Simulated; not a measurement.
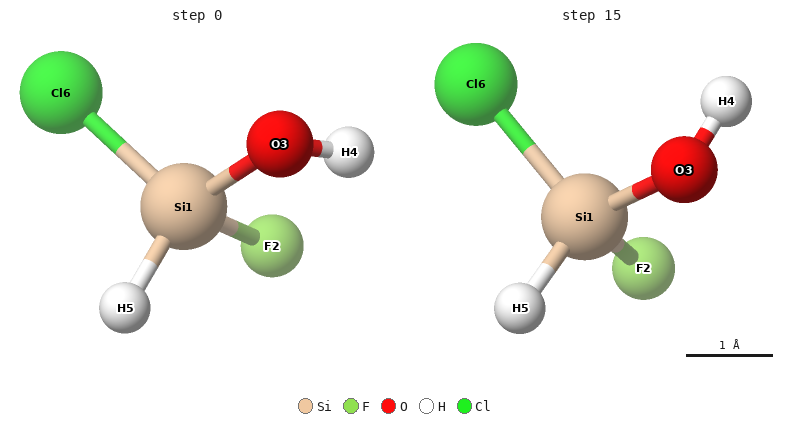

The structure of SiH$_{2}$OClF before (left) and after (right) a relaxation, at one scale.

Style: ball-and-stick. Shown from a free direction.

The run was meant to prepare an end point of a later path (reaction) calculation, from a guessed geometry; whether the relaxed structure still is that end point isn't judged here.

The calculation used an electronic-structure code, RKS BLYP/cc-pVDZ. Settings: no spin polarisation; force threshold 0.03 eV/Å; at most 50 steps.

Question: Summarise the run.

Answer: The atom that moves furthest after the best rigid fit is H4 (0.67 Å). By element the largest moves are H 0.67 Å, F 0.43 Å, O 0.32 Å, Cl 0.26 Å, Si 0.16 Å. Some distances before and after: Si1–F2 1.670 → 1.654 Å, Si1–Cl6 2.085 → 2.100 Å, Si1–O3 1.681 → 1.675 Å. Among the angles between lasting bonds that change: Si1–O3–H4 99.5° → 115.7°, F2–Si1–O3 98.5° → 111.1°, O3–Si1–H5 115.1° → 107.3°. Among other motions, groups turn about Si1–O3 by about 65°. Over 12 accepted moves (15 points after the start) the energy falls by 21.1 kJ/mol. Largest force component: 0.45 eV/Å at the start, 0.0079 eV/Å at the end. The line search rejected the trial steps at points 3, 6, 9 of the run, counted from 0.

The BLYP/cc-pVDZ relaxation behind this (6 atoms in its input) took 17 s (wall time) on 2 threads of Arm Neoverse V2, with a peak memory of 0.14 GiB. Command: `dft run input.yaml --threads 2 --pin off --max-ram 3072MiB --backend cpu --events-out ev --progress --plain --runs-dir out`. The host was shared, and the program was a development build.
